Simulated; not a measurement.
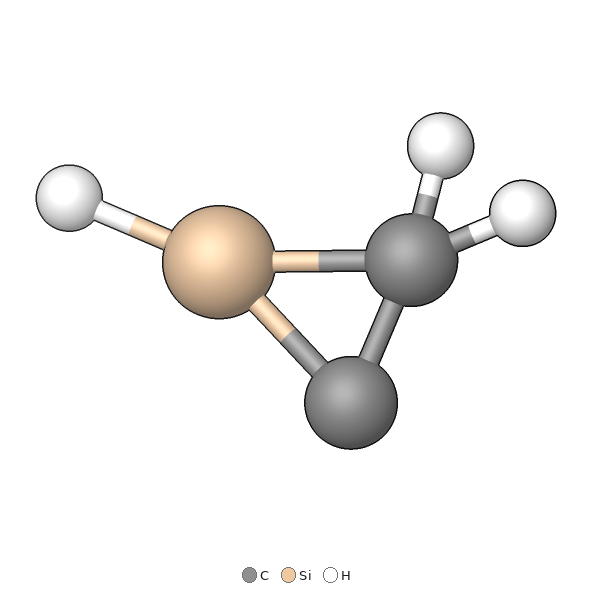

The picture shows the input geometry.

Input:

```yaml
crystal:
  periodic: [false, false, false]
  atoms:
    - {symbol: C, position_ang: [-0.642284, -0.516241, -0.259769]}
    - {symbol: C, position_ang: [0.386670, 0.271272, -0.723490]}
    - {symbol: Si, position_ang: [0.261858, 0.250907, 1.007115]}
    - {symbol: H, position_ang: [-1.405116, -1.135990, -0.716483]}
    - {symbol: H, position_ang: [-1.270515, -1.185978, 0.269737]}
    - {symbol: H, position_ang: [0.621918, 0.595999, 2.392445]}
basis:
  gaussian: {orbitals: def2-SVP}
total_charge: 1
hamiltonian: {xc: pbe, dispersion: d4}
relax: {f_tol: 0.03, max_steps: 250}
```

Command:

```sh
dft run in.yaml --threads 2 --pin off --events-out ev --progress --plain --max-ram 4352MiB
```

Result (its end):

```
686 factors; their error is unknown
mean field -9975.98957724 eV, -366.6108549950 hartree, gradient 1.2e-5 eV, S^2 0.000000; 1 other end points of the search recorded, 0 dependent functions left out
the calculation of the forces begins
reference -9975.98960337 eV, -366.6108559554 hartree; 14, 14 occupied and 47, 47 virtual orbitals, 686 factors
Total energy: -9976.07468012 eV, -366.6139824681 hartree
Atom 0 at    -0.669266    -0.558828    -0.254677 Å, force    -0.002885    -0.001835     0.008624 eV/Å
Atom 1 at     0.278995     0.206417    -0.920815 Å, force     0.009252     0.007548     0.000714 eV/Å
Atom 2 at     0.605264     0.486829     0.873360 Å, force     0.000307     0.000276    -0.003925 eV/Å
Atom 3 at    -1.407711    -1.161758    -0.841377 Å, force    -0.005774    -0.005533    -0.004816 eV/Å
Atom 4 at    -0.934324    -0.766304     0.859968 Å, force    -0.000467     0.000541     0.002779 eV/Å
Atom 5 at     0.079574     0.073613     2.253096 Å, force    -0.000432    -0.000996    -0.003376 eV/Å
Dipole moment:    -0.152636    -0.117758     0.690051 e Å
```

Cost: the run behind this (6 atoms in its input) took 14 s of wall time on 2 threads of Arm Neoverse N1. The host was shared, and the program was a development build.
